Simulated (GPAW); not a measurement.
# Electron bands of AlAs with and without spin–orbit coupling

A single layer of AlAs with a hexagonal cell, 0.4 Å from its lowest to its highest nuclei, with a = 4.063 Å in the plane. Bands by PBE in GPAW; spin–orbit coupling was added to the finished states, not iterated to self-consistency. Each panel has its zero at its own valence-band top.

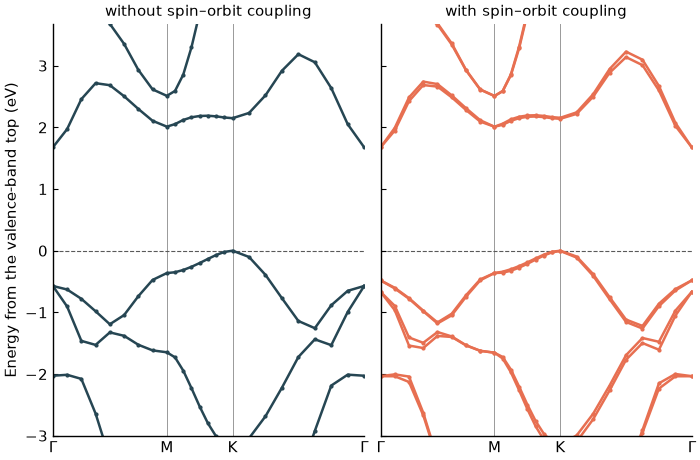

The gap on this path stays at 1.68 eV to within 0.01 eV.

Unless a measurement is named, the values are calculated.

Wall times in the study that this comes from, which may hold more runs than are used here (GPAW, PBE, AlAs, 2 atoms, cutoff 450 eV), all on 4 MPI ranks of Arm Neoverse V1, shared host:

| run | k-mesh | wall time |
| --- | --- | --- |
| SCF | 9×9×1 | 4.8 s |
| bands | – | 5.9 s |

Each time is that of one step. Some steps read the files of earlier runs, which need not all be listed here.
